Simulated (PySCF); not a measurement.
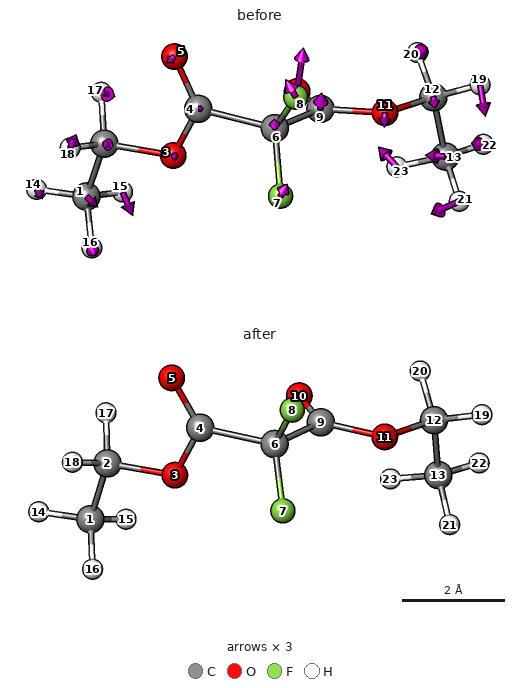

The structure of C₇H₁₀F₂O₄ before (top) and after (bottom) a relaxation, at one scale. The purple arrows give the displacements, 3 times their true length.

The picture is a ball-and-stick view, seen from a free direction.

The start comes from GFN2-xTB. Its atoms were then displaced at random by about 0.01 Å.

Theory: PBE0-D3(BJ)/def2-SVP geometry optimisation, gas phase in PySCF. 

Question: What changed between the two?

Answer: The atom that moves furthest after the best rigid fit is O10 (0.33 Å). Largest moves by element: O 0.33 Å, H 0.28 Å, C 0.15 Å, F 0.14 Å. Near-neighbour distances that change, for instance: C13–H22 1.042 → 1.100 Å, C4–C6 1.582 → 1.538 Å, C1–H14 1.061 → 1.100 Å, O3–C4 1.284 → 1.320 Å. Among the angles between lasting bonds that change: O3–C4–O5 130.7° → 126.7°, C12–C13–H23 108.1° → 110.8°, O3–C4–C6 107.7° → 110.4°. The energy falls by 5.83 kcal/mol in 9 geometry steps. Cost: 3.1 min on 2 threads of Intel(R) Xeon(R) Platinum 8488C, with other jobs on the host.
